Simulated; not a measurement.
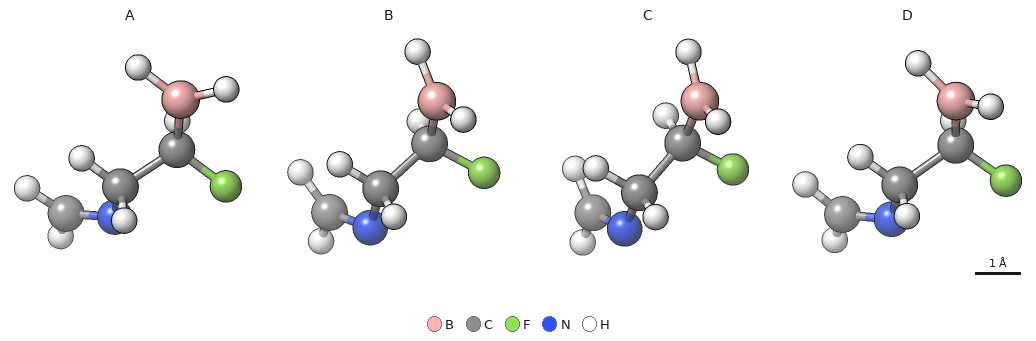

4 geometries from one relaxation of C3H7BFN (coarse preliminary run), in shuffled order. The picture is a ball-and-stick view, seen from a free direction.

The start comes from a force field.

Method: RKS PBE-D4/def2-SVP. (force threshold 0.03 eV/Å; at most 200 steps)

**Order the frames from highest to lowest energy.**

C, B, D, A. They are steps 0, 4, 9, 20, at +18.4 kcal/mol, +4.08 kcal/mol, +0.93 kcal/mol relative to the last. The atom that moves furthest after the best rigid fit is an H atom (1.01 Å). By element the largest moves are H 1.01 Å, F 0.73 Å, N 0.52 Å, C 0.38 Å, B 0.06 Å. Among the contacts that change: C–H 1.182 → 1.120 Å, C–H 1.050 → 1.113 Å, B–H 1.154 → 1.217 Å, B–C 1.616 → 1.556 Å. Bond angles that change, for instance: B–C–H 110.6° → 97.8°, B–C–F 106.7° → 115.1°, C–N–C 125.4° → 118.0°. Among other motions, groups turn about B–C by about 70°, C–N by about 55°. The energy falls by 18.4 kcal/mol in 19 accepted moves (20 points after the start). Largest force component: 4.4 eV/Å at the start, 0.017 eV/Å at the end. The line search rejected the trial step at point 11 of the run, counted from 0.

Time and hardware: the run behind this (13 atoms in its input) needed 32 s of wall time on 4 threads of Arm Neoverse V1. Launch command: `dft run in.yaml --threads 4 --pin off --events-out ev --progress --plain --max-ram 10444MiB`. The host was shared, and the program was a development build.
